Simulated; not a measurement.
# As4 (arsenic tetramer): B2PLYP/cc-pVDZ

Aim: the electronic atomisation energy of As4 (arsenic tetramer) at B2PLYP/cc-pVDZ, from 2 runs. 

The results are computed with an electronic-structure code.

24 further runs of the same task are left out: 7 that didn't finish, 17 set aside as unsound or not needed. Runs told in other sessions of the task aren't counted.

## 1. The structure to begin with

As4 has 4 atoms, charge 0, and is taken as a singlet. As SMILES, `[As]12[As]3[As]1[As]23`. Geometry: relaxed at PBE0-D4/def2-TZVP.

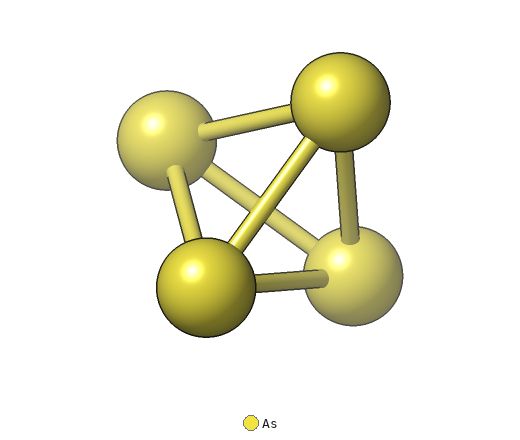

The structure, seen from a chosen angle (arsenic yellow).

## 2. A single-point energy at B2PLYP/cc-pVDZ

molecule.yaml

```yaml
crystal:
  periodic: [false, false, false]
  atoms:
    - {symbol: As, position_ang: [0.408230, -1.037610, 0.980150]}
    - {symbol: As, position_ang: [-0.244980, 1.281220, 0.708840]}
    - {symbol: As, position_ang: [-1.243230, -0.430680, -0.687660]}
    - {symbol: As, position_ang: [1.079970, 0.187070, -1.001320]}
basis:
  gaussian: {orbitals: cc-pVDZ}
accuracy: high
hamiltonian: {xc: {name: B2PLYP}}
output: {orbitals: {seedname: orbitals}}
correlation: {frozen_orbitals: {As: 9}}
```

The run is started by

```console
$ dft run molecule.yaml --threads 1 --pin off --max-ram 3480MiB --events-out events.jsonl --progress --plain --runs-dir runs
```

The log of the run:

```text
Warning: RAYON_NUM_THREADS=1 ignored (pool sized by the plan → 1); use --threads N
Functional definition: B2PLYP
  name "B2PLYP"
  parameter a = 0.53
  parameter c = 0.27
  exchange = (1 - a)*b88_x + a*exact_x
  correlation = (1 - c)*lyp_c + c*(mp2_os + mp2_ss)
2312 factors; integrals over basis functions are off by at most 4.5e-9 eV
mean field evaluation 1: about -243314.9096 eV, gradient 3.8e0 eV
mean field evaluation 2: about -243315.1689 eV, gradient 4.2e0 eV
mean field evaluation 4: about -243315.2960 eV, gradient 4.2e-1 eV
mean field evaluation 8: about -243315.2973 eV, gradient 2.7e-3 eV
mean field evaluation 16: about -243315.2973 eV, gradient 9.6e-8 eV
mean field -243315.29730851 eV, -8941.6722510558 hartree, gradient 1.6e-8 eV, S^2 0.000000; 0 other end points of the search recorded, 0 dependent functions left out
36 core orbitals not correlated: weight in the atoms' cores, before any rotation towards them, 1.000 or more for the frozen orbitals, at most 0.000 for the correlated occupied ones
reference -243315.29732883 eV, -8941.6722518026 hartree; 30, 30 occupied and 42, 42 virtual orbitals, 2312 factors
second order -17.42074188 eV of doubles, -0.00000000 eV of singles
Total energy: -243320.00092914 eV, -8941.8451059257 hartree
```

Run time: 15 s. Hardware: 1 thread of Intel Xeon Platinum 8559C (Emerald Rapids), shared host; peak memory 0.62 GiB.

## 3. The As atom

run.yaml

```yaml
crystal:
  periodic: [false, false, false]
  atoms:
    - {symbol: As, position_ang: [0.000000, 0.000000, 0.000000]}
basis:
  gaussian: {orbitals: cc-pVDZ}
hamiltonian: {xc: {name: B2PLYP}}
magnetization: {spin_polarized: true, initial_magnetization: 3}
total_charge: 0
accuracy: high
correlation: {frozen_orbitals: {As: 9}}
```

Run the same way, it converges to -2235.37380 Eh (log not shown).

## 4. Summary of results

Level: B2PLYP/cc-pVDZ, 36 core orbitals frozen.

```
                                     quantity           value
                       molecule: total energy  -8941.84511 Eh
  molecule: HOMO energy (SCF part's orbitals)        -7.61 eV
  molecule: LUMO energy (SCF part's orbitals)         0.24 eV
molecule: HOMO–LUMO gap (SCF part's orbitals)         7.85 eV
                        As atom: total energy  -2235.37380 Eh
                                As atom: ⟨S²⟩           3.750
                electronic atomisation energy        9.521 eV
```

Taking the molecule apart into free atoms costs 9.52 eV (919 kJ/mol), before zero-point energy and without spin-orbit coupling.
